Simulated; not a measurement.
## Single-point calculation of C$_{2}$H$_{3}$F$_{3}$

The run: single-point calculation of C$_{2}$H$_{3}$F$_{3}$, SMILES CC(F)(F)F. Method and program: MP2/6-31G, RHF.

A bond length was changed on purpose from its optimised value.

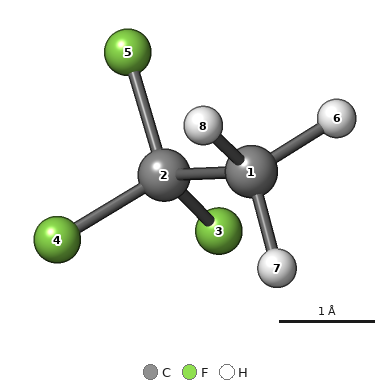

*The structure (ball-and-stick view, seen at a tilt; atoms are numbered from 1 in the order of the input).*

### Input
```yaml
crystal:
  periodic: [false, false, false]
  atoms:
    - {symbol: C, position_ang: [-0.625235, -0.207055, 0.481815]}
    - {symbol: C, position_ang: [0.547765, 0.044345, -0.413385]}
    - {symbol: F, position_ang: [1.682965, -0.447555, 0.104215]}
    - {symbol: F, position_ang: [0.385365, -0.523755, -1.617385]}
    - {symbol: F, position_ang: [0.754200, 1.420300, -0.629900]}
    - {symbol: H, position_ang: [-0.451435, 0.270245, 1.445215]}
    - {symbol: H, position_ang: [-0.747835, -1.280155, 0.621515]}
    - {symbol: H, position_ang: [-1.522435, 0.207545, 0.024315]}
basis:
  gaussian: {orbitals: 6-31G}
magnetization: {spin_polarized: false}
correlation: {method: mp2}
```

Launched with:
```bash
dft run run.yaml --threads 1 --pin off --max-ram 2610MiB --events-out events.jsonl --progress --plain --runs-dir runs
```

### What the program printed
```
Functional definition: HF
  name "HF"
  exchange = exact_x
  correlation = 0
575 factors; integrals over basis functions are off by at most 1.9e-4 eV
mean field evaluation 1: about -10219.4178 eV, gradient 3.9e1 eV
mean field evaluation 2: about -10219.4221 eV, gradient 3.9e1 eV
mean field evaluation 4: about -10223.1184 eV, gradient 3.0e0 eV
mean field evaluation 8: about -10223.1505 eV, gradient 1.6e-4 eV
mean field -10223.15048943 eV, -375.6938509863 hartree, gradient 9.6e-6 eV, S^2 0.000000; 0 other end points of the search recorded, 0 dependent functions left out
5 core orbitals not correlated: weight in the atoms' cores, before any rotation towards them, 1.000 or more for the frozen orbitals, at most 0.000 for the correlated occupied ones
reference -10223.15048943 eV, -375.6938509863 hartree; 16, 16 occupied and 30, 30 virtual orbitals, 575 factors
second order -14.75754586 eV of doubles, -0.00000000 eV of singles
Total energy: -10237.90803529 eV, -376.2361807937 hartree
```

### Results in brief

| quantity | value |
| --- | --- |
| outcome | converged |
| total energy | −376.236181 hartree |
| SCF energy | −375.693851 hartree |
| MP2 energy | −376.236181 hartree |
| correlation energy | −0.542330 hartree |
| basis functions | 51 |
| SCF solution under orbital rotations | stable |
| hardware | 1 thread of AMD EPYC (Zen 5), 24 GiB of memory available, shared host |
| peak memory | 0.1 GiB |

Run time: the run behind this (8 atoms in its input) took 0.2 s of wall time on one thread of AMD EPYC 9B45 (Zen 5). The machine was shared with other jobs. The program was a development build.
